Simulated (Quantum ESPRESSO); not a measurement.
# Carriers in Rb3TeBr (invented, antiperovskite type)

How do electrons and holes move in Rb3TeBr (invented, antiperovskite type)? Find the band edges, their curvature and the transport coefficients against doping.

Main program and level: Quantum ESPRESSO 7.5; DFT PBE, scalar-relativistic, plane waves, GBRV ultrasoft pseudopotentials.

### 1. Starting point

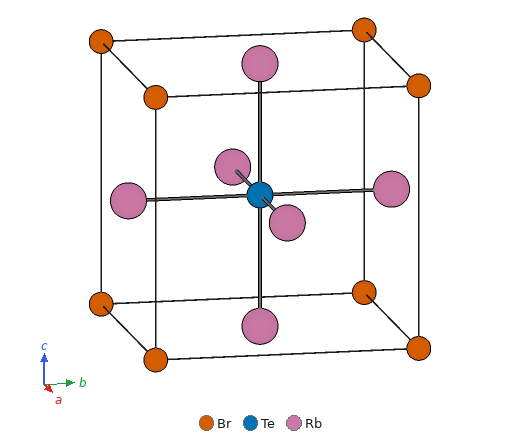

The starting structure, seen slightly off an axis (bromine orange, tellurium blue, rubidium pink). Some periodic images of atoms are drawn too.

### 2. A first look on a coarse mesh

A cheap first run: it tells metal from semiconductor and sets the mesh and the occupations of what follows.

The input, probe.in:

```
 &control
    calculation='scf',
    prefix='x',
    outdir='./tmp',
    pseudo_dir='./pseudo',
    tprnfor=.true.,
    tstress=.true.,
    verbosity='high',
 /
 &system
    ibrav=0,
    nat=5,
    ntyp=3,
    ecutwfc=40.0,
    ecutrho=240.0,
    occupations='smearing',
    smearing='gaussian',
    degauss=0.01,
 /
 &electrons
    conv_thr=1.0d-07,
    mixing_beta=0.7,
    electron_maxstep=100,
 /
ATOMIC_SPECIES
 Br     79.9040  Br.upf
 Te    127.6000  Te.upf
 Rb     85.4678  Rb.upf
CELL_PARAMETERS angstrom
     7.460000000    0.000000000    0.000000000
     0.000000000    7.460000000    0.000000000
     0.000000000    0.000000000    7.460000000
ATOMIC_POSITIONS crystal
 Br     0.000000000   0.000000000   0.000000000
 Te     0.500000000   0.500000000   0.500000000
 Rb     0.500000000   0.500000000   0.000000000
 Rb     0.500000000   0.000000000   0.500000000
 Rb     0.000000000   0.500000000   0.500000000
K_POINTS automatic
 4 4 4 0 0 0
```

Command:

```
> OMP_NUM_THREADS=1 mpirun -n 4 pw.x -nk 4 -in probe.in > probe.out
```

What it wrote:

```text
Program PWSCF v.7.5

     This program is part of the open-source Quantum ESPRESSO suite
     for quantum simulation of materials; please cite
         "P. Giannozzi et al., J. Phys.:Condens. Matter 21 395502 (2009);
         "P. Giannozzi et al., J. Phys.:Condens. Matter 29 465901 (2017);
         "P. Giannozzi et al., J. Chem. Phys. 152 154105 (2020);
     in publications or presentations arising from this work. More details at

     Message from routine setup:
     using ibrav=0 with symmetry is DISCOURAGED, use correct ibrav instead

     G-vector sticks info
     --------------------
     sticks:   dense  smooth     PW     G-vecs:    dense   smooth      PW
     Sum        3793    2537    717               175829    95769   14243

     Using Slab Decomposition

     bravais-lattice index     =            0
     lattice parameter (alat)  =      14.0974  a.u.
     unit-cell volume          =    2801.6449 (a.u.)^3
     number of atoms/cell      =            5
     number of atomic types    =            3
     number of electrons       =        40.00
     number of Kohn-Sham states=           24
     kinetic-energy cutoff     =      40.0000  Ry
     charge density cutoff     =     240.0000  Ry
     scf convergence threshold =      1.0E-07
     mixing beta               =       0.7000
     number of iterations used =            8  plain     mixing
     Exchange-correlation= SLA  PW   PBE  PBE
                           (   1   4   3   4   0   0   0)

     celldm(1)=  14.097357  celldm(2)=   0.000000  celldm(3)=   0.000000
     celldm(4)=   0.000000  celldm(5)=   0.000000  celldm(6)=   0.000000

     crystal axes: (cart. coord. in units of alat)
               a(1) = (   1.000000   0.000000   0.000000 )
               a(2) = (   0.000000   1.000000   0.000000 )
               a(3) = (   0.000000   0.000000   1.000000 )

     reciprocal axes: (cart. coord. in units 2 pi/alat)
               b(1) = (  1.000000  0.000000  0.000000 )
               b(2) = (  0.000000  1.000000  0.000000 )
               b(3) = (  0.000000  0.000000  1.000000 )

     PseudoPot. # 1 for Br read from file:
     ./pseudo/Br.upf
     Pseudo is Ultrasoft + core correction, Zval =  7.0
     Using radial grid of  879 points,  6 beta functions with:
                l(1) =   0
                l(2) =   0
                l(3) =   1
                l(4) =   1
                l(5) =   2
                l(6) =   2
     Q(r) pseudized with  8 coefficients,  rinner =    1.100   1.100   1.100
                                                       1.100   1.100

     PseudoPot. # 2 for Te read from file:
     ./pseudo/Te.upf
     Pseudo is Ultrasoft + core correction, Zval =  6.0
     Using radial grid of  891 points,  5 beta functions with:
                l(1) =   0
                l(2) =   0
                l(3) =   1
                l(4) =   1
                l(5) =   2
     Q(r) pseudized with  6 coefficients,  rinner =    1.800   1.800   1.800
                                                       1.800   1.800

     PseudoPot. # 3 for Rb read from file:
     ./pseudo/Rb.upf
     Pseudo is Ultrasoft + core correction, Zval =  9.0
     Using radial grid of  881 points,  6 beta functions with:
                l(1) =   0
                l(2) =   0
                l(3) =   1
                l(4) =   1
                l(5) =   2
                l(6) =   2
     Q(r) pseudized with  8 coefficients,  rinner =    1.900   1.900   1.900
                                                       1.900   1.900

     atomic species   valence    mass     pseudopotential
     Br                7.00    79.90400     Br( 1.00)
     Te                6.00   127.60000     Te( 1.00)
     Rb                9.00    85.46780     Rb( 1.00)

     48 Sym. Ops., with inversion, found

                                    s                        frac. trans.

      isym =  1     identity

 cryst.   s( 1) = (     1          0          0      )
                  (     0          1          0      )
                  (     0          0          1      )

 cart.    s( 1) = (  1.0000000  0.0000000  0.0000000 )
                  (  0.0000000  1.0000000  0.0000000 )
                  (  0.0000000  0.0000000  1.0000000 )

      isym =  2     180 deg rotation - cart. axis [0,0,1]

 cryst.   s( 2) = (    -1          0          0      )
                  (     0         -1          0      )
                  (     0          0          1      )

 cart.    s( 2) = ( -1.0000000  0.0000000  0.0000000 )
                  (  0.0000000 -1.0000000  0.0000000 )
                  (  0.0000000  0.0000000  1.0000000 )

      isym =  3     180 deg rotation - cart. axis [0,1,0]

 cryst.   s( 3) = (    -1          0          0      )
                  (     0          1          0      )
                  (     0          0         -1      )

 cart.    s( 3) = ( -1.0000000  0.0000000  0.0000000 )
                  (  0.0000000  1.0000000  0.0000000 )
                  (  0.0000000  0.0000000 -1.0000000 )

      isym =  4     180 deg rotation - cart. axis [1,0,0]

 cryst.   s( 4) = (     1          0          0      )
                  (     0         -1          0      )
                  (     0          0         -1      )

 cart.    s( 4) = (  1.0000000  0.0000000  0.0000000 )
                  (  0.0000000 -1.0000000  0.0000000 )
                  (  0.0000000  0.0000000 -1.0000000 )

      isym =  5     180 deg rotation - cart. axis [1,1,0]

 cryst.   s( 5) = (     0          1          0      )
[...]
cart.    s( 5) = (  0.0000000  1.0000000  0.0000000 )
[...]
isym =  6     180 deg rotation - cart. axis [1,-1,0]

 cryst.   s( 6) = (     0         -1          0      )
[...]
cart.    s( 6) = (  0.0000000 -1.0000000  0.0000000 )
[...]
isym =  7      90 deg rotation - cart. axis [0,0,-1]

 cryst.   s( 7) = (     0         -1          0      )
[...]
cart.    s( 7) = (  0.0000000  1.0000000  0.0000000 )
[...]
isym =  8      90 deg rotation - cart. axis [0,0,1]

 cryst.   s( 8) = (     0          1          0      )
[...]
cart.    s( 8) = (  0.0000000 -1.0000000  0.0000000 )
[...]
isym =  9     180 deg rotation - cart. axis [1,0,1]

 cryst.   s( 9) = (     0          0          1      )
[...]
cart.    s( 9) = (  0.0000000  0.0000000  1.0000000 )
[...]
isym = 10     180 deg rotation - cart. axis [-1,0,1]

[...]
-11.5799 -11.5792 -11.4212 -11.4102 -11.4102  -8.6314  -0.9706  -0.9421
    -0.9421  -0.4025  -0.1677  -0.1677   1.7291   3.1423   3.4459   3.9782

     occupation numbers
     1.0000   1.0000   1.0000   1.0000   1.0000   1.0000   1.0000   1.0000
     1.0000   1.0000   1.0000   1.0000   1.0000   1.0000   1.0000   1.0000
     1.0000   1.0000   1.0000   1.0000   0.0000   0.0000   0.0000   0.0000

          k = 0.0000 0.0000-0.5000 ( 12012 PWs)   bands (ev):

   -27.4507 -27.4500 -27.4494 -12.6848 -11.5847 -11.5830 -11.5830 -11.5817
   -11.5817 -11.5794 -11.4327 -11.4108 -11.4108  -8.5997  -0.9951  -0.9401
    -0.9401  -0.6130  -0.1859  -0.1859   2.2981   2.6016   4.0439   4.0550

     occupation numbers
     1.0000   1.0000   1.0000   1.0000   1.0000   1.0000   1.0000   1.0000
[...]
k = 0.0000 0.2500 0.2500 ( 11972 PWs)   bands (ev):

[...]
occupation numbers
[...]
k = 0.0000 0.2500-0.5000 ( 12008 PWs)   bands (ev):

[...]
occupation numbers
[...]
k = 0.0000-0.5000-0.5000 ( 11920 PWs)   bands (ev):

[...]
occupation numbers
[...]
k = 0.2500 0.2500 0.2500 ( 11983 PWs)   bands (ev):

[...]
occupation numbers
[...]
k = 0.2500 0.2500-0.5000 ( 11944 PWs)   bands (ev):

[...]
occupation numbers
[...]
k = 0.2500-0.5000-0.5000 ( 11960 PWs)   bands (ev):

[...]
occupation numbers
[...]
1.0000   1.0000   1.0000   1.0000   1.0000   1.0000   1.0000   1.0000
     1.0000   1.0000   1.0000   1.0000   0.0000   0.0000   0.0000   0.0000

          k =-0.5000-0.5000-0.5000 ( 11992 PWs)   bands (ev):

   -27.4500 -27.4500 -27.4500 -12.6845 -11.5969 -11.5969 -11.5969 -11.5670
   -11.5670 -11.5670 -11.5171 -11.3878 -11.3878  -8.4784  -0.9655  -0.9655
    -0.9655  -0.6447  -0.6447  -0.6447   3.6245   3.6245   3.6245   3.7287

     occupation numbers
     1.0000   1.0000   1.0000   1.0000   1.0000   1.0000   1.0000   1.0000
     1.0000   1.0000   1.0000   1.0000   1.0000   1.0000   1.0000   1.0000
     1.0000   1.0000   1.0000   1.0000   0.0000   0.0000   0.0000   0.0000

     the Fermi energy is     0.6024 ev

!    total energy              =    -233.18455755 Ry
     estimated scf accuracy    <          7.2E-09 Ry
     smearing contrib. (-TS)   =      -0.00000000 Ry
     internal energy E=F+TS    =    -233.18455755 Ry

     The total energy is F=E-TS. E is the sum of the following terms:
     one-electron contribution =    -102.41056659 Ry
     hartree contribution      =      57.67915825 Ry
     xc contribution           =     -79.75356268 Ry
     ewald contribution        =    -108.69958653 Ry

     convergence has been achieved in   9 iterations

     negative rho (up, down):  2.213E-01 0.000E+00

     Forces acting on atoms (cartesian axes, Ry/au):

     atom    1 type  1   force =     0.00000000    0.00000000    0.00000000
     atom    2 type  2   force =     0.00000000    0.00000000    0.00000000
     atom    3 type  3   force =     0.00000000    0.00000000    0.00000000
     atom    4 type  3   force =     0.00000000    0.00000000    0.00000000
     atom    5 type  3   force =     0.00000000    0.00000000    0.00000000
     The non-local contrib.  to forces
     atom    1 type  1   force =     0.00000000    0.00000000    0.00000000
     atom    2 type  2   force =     0.00000000    0.00000000    0.00000000
     atom    3 type  3   force =     0.00000000    0.00000000    0.00000000
     atom    4 type  3   force =     0.00000000    0.00000000    0.00000000
     atom    5 type  3   force =     0.00000000    0.00000000    0.00000000
     The ionic contribution  to forces
     atom    1 type  1   force =    -0.00000000   -0.00000000   -0.00000000
     atom    2 type  2   force =     0.00000000    0.00000000    0.00000000
     atom    3 type  3   force =     0.00000000    0.00000000   -0.00000000
     atom    4 type  3   force =     0.00000000   -0.00000000    0.00000000
     atom    5 type  3   force =    -0.00000000    0.00000000    0.00000000
     The local contribution  to forces
     atom    1 type  1   force =    -0.00000000   -0.00000000    0.00000000
[...]
The core correction contribution to forces
[...]
The Hubbard contrib.    to forces
[...]
atom    3 type  3   force =     0.00000000    0.00000000    0.00000000
     atom    4 type  3   force =     0.00000000    0.00000000    0.00000000
     atom    5 type  3   force =     0.00000000    0.00000000    0.00000000
     The SCF correction term to forces
     atom    1 type  1   force =    -0.00000000    0.00000000    0.00000000
     atom    2 type  2   force =    -0.00000000   -0.00000000    0.00000000
     atom    3 type  3   force =    -0.00000000    0.00000000    0.00000000
     atom    4 type  3   force =    -0.00000000   -0.00000000   -0.00000000
     atom    5 type  3   force =    -0.00000000    0.00000000    0.00000000

     Total force =     0.000000     Total SCF correction =     0.000000

     Computing stress (Cartesian axis) and pressure

     negative rho (up, down):  2.213E-01 0.000E+00
          total   stress  (Ry/bohr**3)                   (kbar)     P=      -10.25
  -0.00006969   0.00000000   0.00000000          -10.25        0.00        0.00
   0.00000000  -0.00006969   0.00000000            0.00      -10.25        0.00
   0.00000000   0.00000000  -0.00006969            0.00        0.00      -10.25

     kinetic stress (kbar)   2227.02      0.00      0.00
                                0.00   2227.02      0.00
                                0.00      0.00   2227.02

     local   stress (kbar)  -1353.83      0.00     -0.00
                                0.00  -1353.83     -0.00
                               -0.00     -0.00  -1353.83

     nonloc. stress (kbar)    778.00      0.00      0.00
                                0.00    778.00      0.00
                                0.00      0.00    778.00

     hartree stress (kbar)   1009.51      0.00     -0.00
                                0.00   1009.51      0.00
                               -0.00      0.00   1009.51

     exc-cor stress (kbar)   1822.15      0.00      0.00
                                0.00   1822.15     -0.00
                                0.00     -0.00   1822.15

     corecor stress (kbar)  -2590.62     -0.00      0.00
                               -0.00  -2590.62      0.00
                                0.00      0.00  -2590.62

     ewald   stress (kbar)  -1902.48      0.00      0.00
                                0.00  -1902.48      0.00
                                0.00      0.00  -1902.48

     hubbard stress (kbar)      0.00      0.00      0.00
                                0.00      0.00      0.00
                                0.00      0.00      0.00

     DFT-D   stress (kbar)      0.00      0.00      0.00
[...]
XDM     stress (kbar)      0.00      0.00      0.00
[...]
dft-nl  stress (kbar)      0.00      0.00      0.00
                                0.00      0.00      0.00
                                0.00      0.00      0.00

     TS-vdW  stress (kbar)      0.00      0.00      0.00
                                0.00      0.00      0.00
                                0.00      0.00      0.00

     MDB     stress (kbar)      0.00      0.00      0.00
                                0.00      0.00      0.00
                                0.00      0.00      0.00

     3D-RISM stress (kbar)      0.00      0.00      0.00
                                0.00      0.00      0.00
                                0.00      0.00      0.00

     Writing all to output data dir ./tmp/x.save/ :
     XML data file, charge density, pseudopotentials, collected wavefunctions

   JOB DONE.
```

Run time: 24 s. Hardware: 4 MPI ranks of Intel Xeon Platinum 8488C (Sapphire Rapids), shared host; peak memory 0.3 GiB.

This step gave:

```
free energy                  : -3172.6375 eV
energy per atom              : -634.5275 eV
volume per atom              : 83.03 Å³
pressure                     : -1.025 GPa
gap on the ground-state mesh : 1.558 eV
```

The cell starts stretched (-1.0 GPa), and the mesh shows a gap of 1.56 eV.

(Continued in part 2 of 6.)

[Launcher and loader lines and one remark on files are left out of these logs.]

[Logs are printed without paths, hosts, clocks, repeated set-up lines and the standing remarks that a program may print on its own settings, such as how far it seeks lower states.]

[Hosts, paths, dates, database ids (printed as entryN), source tags and the programs' standing remarks are cut or masked in the printed files.]
